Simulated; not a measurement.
System: the einsteinium ion Es⁴⁺, configuration [Xe] 4f14 5d10 5f9 6p6 6d2 (high spin). Level of theory: scalar-relativistic Kohn-Sham, BLYP, spin-polarised, spherical densities, finite nucleus. Computed with the in-house radial solver.

Wanted: the radial probability densities P² of 5f up and 5d up.

5d up: outer maximum at 0.690 bohr, ⟨r⟩ = 0.753 bohr, 2 nodes, eigenvalue −189.4 eV; 5f up: outer maximum at 0.829 bohr, ⟨r⟩ = 1.02 bohr, 1 node, eigenvalue −59.2 eV.

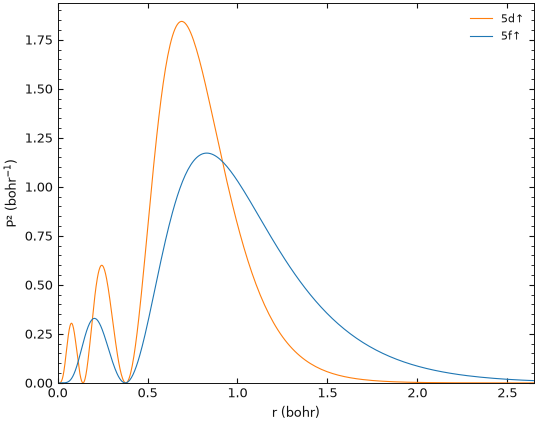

Run time: the run behind this took 0.46 s of wall time on one thread (processor not recorded).
